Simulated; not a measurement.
# ClH5OSi2: energies of removing a hydrogen, by script

Aim: energies of removing a hydrogen, for ClH5OSi2, run from a script. SMILES: [SiH3]O[SiH2]Cl.

Computed with an electronic-structure code through its Python package. Level of theory: PBE0/def2-SVP.

## (1) Starting point

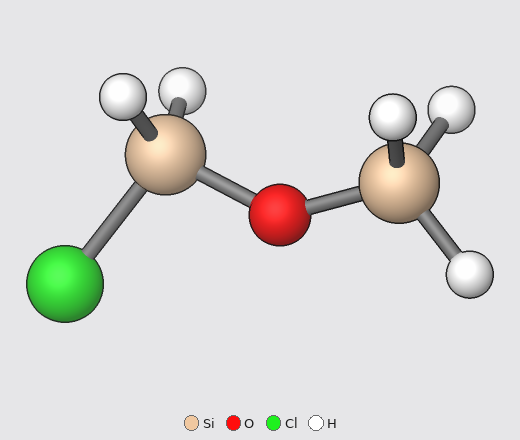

The starting structure, viewed from a chosen angle; silicon light orange, oxygen red, chlorine green, hydrogen white.

No structure file is read: the coordinates are typed or built in the script.

## (2) The script

bde_clh5osi2.py

```python
"""X-H bond energies of ClH5OSi2 without relaxation."""

import dft


def energy_of(molecule, charge=0, unpaired=0):
    calc = (
        molecule.calculation()
        .basis(gaussian="def2-SVP")
        .functional("pbe0")
    )
    if charge:
        calc = calc.charge(charge)
    if unpaired:
        calc = calc.spin("collinear", total=unpaired)
    return calc.run(threads=1, backend="cpu").report["free_energy_ev"]

GEOMETRY = """
Si    0.47800    1.44120    0.30200
O     0.49110   -0.16500    0.24670
Si   -0.46940   -1.41070   -0.30290
Cl    0.65890   -3.11400    0.15430
H     0.33500    2.00280   -1.11090
H     1.64920    2.03500    0.94010
H    -0.74230    1.91300    1.05630
H    -1.69960   -1.42430    0.41460
H    -0.61240   -1.32430   -1.71720
"""

def without(molecule, index):
    rest = dft.Crystal.molecule()
    for i, site in enumerate(molecule.cartesian_sites):
        if i != index:
            rest = rest.atom(site.symbol, site.position_ang)
    return rest

geometry = dft.Crystal.molecule()
for line in GEOMETRY.strip().splitlines():
    symbol, *xyz = line.split()
    geometry = geometry.atom(symbol, [float(v) for v in xyz])

whole = energy_of(geometry, 0)
hydrogen = energy_of(dft.Crystal.molecule().atom("H", (0, 0, 0)), 0, 1)
print(f"E(molecule) = {whole:.5f} eV, E(H) = {hydrogen:.5f} eV")
for index in [6, 8]:
    radical = energy_of(without(geometry, index), 0, 1)
    print(f"H{index}: homolysis {(radical + hydrogen - whole):.3f} eV")
```

## (3) The calls as engine input

The engine receives this input (first run):

```yaml
crystal:
  periodic: [false, false, false]
  atoms:
    - { symbol: Si, position_ang: [0.478, 1.4412, 0.302] }
    - { symbol: O, position_ang: [0.4911, -0.165, 0.2467] }
    - { symbol: Si, position_ang: [-0.4694, -1.4107, -0.3029] }
    - { symbol: Cl, position_ang: [0.6589, -3.114, 0.1543] }
    - { symbol: H, position_ang: [0.335, 2.0028, -1.1109] }
    - { symbol: H, position_ang: [1.6492, 2.035, 0.9401] }
    - { symbol: H, position_ang: [-0.7423, 1.913, 1.0563] }
    - { symbol: H, position_ang: [-1.6996, -1.4243, 0.4146] }
    - { symbol: H, position_ang: [-0.6124, -1.3243, -1.7172] }
basis:
  gaussian:
    orbitals: def2-SVP
hamiltonian:
  xc: pbe0
```

## (4) Running it

The run is started by

```console
> python bde_clh5osi2.py
```

Output:

```text
E(molecule) = -30385.71956 eV, E(H) = -13.61361 eV
H6: homolysis 4.003 eV
H8: homolysis 3.968 eV
```

Run time: 15 s. Hardware: 1 thread of Arm Neoverse V1, shared host; peak memory 0.29 GiB.

## (5) Inputs of later runs

The engine's inputs for the other runs:

Run 2, against run 1:

```diff
@@ -4,9 +4 @@
-    - { symbol: Si, position_ang: [0.478, 1.4412, 0.302] }
-    - { symbol: O, position_ang: [0.4911, -0.165, 0.2467] }
-    - { symbol: Si, position_ang: [-0.4694, -1.4107, -0.3029] }
-    - { symbol: Cl, position_ang: [0.6589, -3.114, 0.1543] }
-    - { symbol: H, position_ang: [0.335, 2.0028, -1.1109] }
-    - { symbol: H, position_ang: [1.6492, 2.035, 0.9401] }
-    - { symbol: H, position_ang: [-0.7423, 1.913, 1.0563] }
-    - { symbol: H, position_ang: [-1.6996, -1.4243, 0.4146] }
-    - { symbol: H, position_ang: [-0.6124, -1.3243, -1.7172] }
+    - { symbol: H, position_ang: [0.0, 0.0, 0.0] }
@@ -17,0 +10,3 @@
+magnetization:
+  spin_polarized: true
+  initial_magnetization: 1.0
```

Run 3, against run 1:

```diff
@@ -10 +9,0 @@
-    - { symbol: H, position_ang: [-0.7423, 1.913, 1.0563] }
@@ -17,0 +17,3 @@
+magnetization:
+  spin_polarized: true
+  initial_magnetization: 1.0
```

Run 4, against run 1:

```diff
@@ -12 +11,0 @@
-    - { symbol: H, position_ang: [-0.6124, -1.3243, -1.7172] }
@@ -17,0 +17,3 @@
+magnetization:
+  spin_polarized: true
+  initial_magnetization: 1.0
```

## (6) What the script built

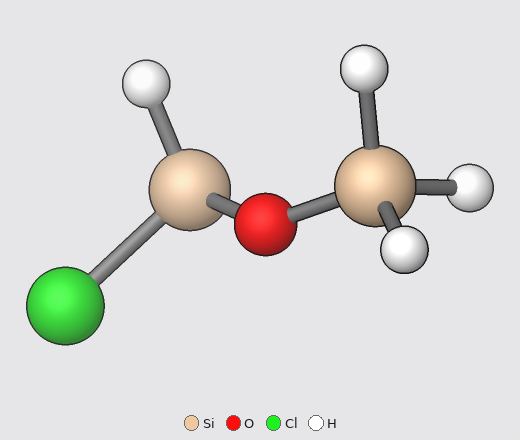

The system of run 4 as the script built it (8 atoms; silicon light orange, oxygen red, chlorine green, hydrogen white).

## (7) The runs side by side

One row for each of the 4 runs:

| run | system | unpaired or total moment | energy (eV) | <S²> | SCF cycles | CPU time (s) |
| --- | --- | --- | --- | --- | --- | --- |
| 1 | ClH5OSi2 | not set | -30385.7196 | 0.00 | 15 | 3.2 |
| 2 | H | 1 | -13.6136 | 0.75 | 6 | 0.04 |
| 3 | ClH4OSi2 | 1 | -30368.1031 | 0.75 | 18 | 5.5 |
| 4 | ClH4OSi2 | 1 | -30368.1380 | 0.75 | 18 | 5.7 |

Totals carry meaning only in balanced differences at one level of theory.

## (8) Summary of results

| quantity | value |
| --- | --- |
| weakest bond to hydrogen among those tried (homolysis) | H8 (counted from 0), 3.968 eV |
| runs compared | 4 |

**Reading.** Atoms are numbered as in the script, from 0. The fragments aren't relaxed and zero-point energy is left out, so these aren't bond dissociation enthalpies. All 4 runs converged (6 to 18 cycles). The geometry is a force-field or estimated start, not a minimum of this method, and the basis set is short of its limit. All parts are taken at fixed geometry, without zero-point energy.
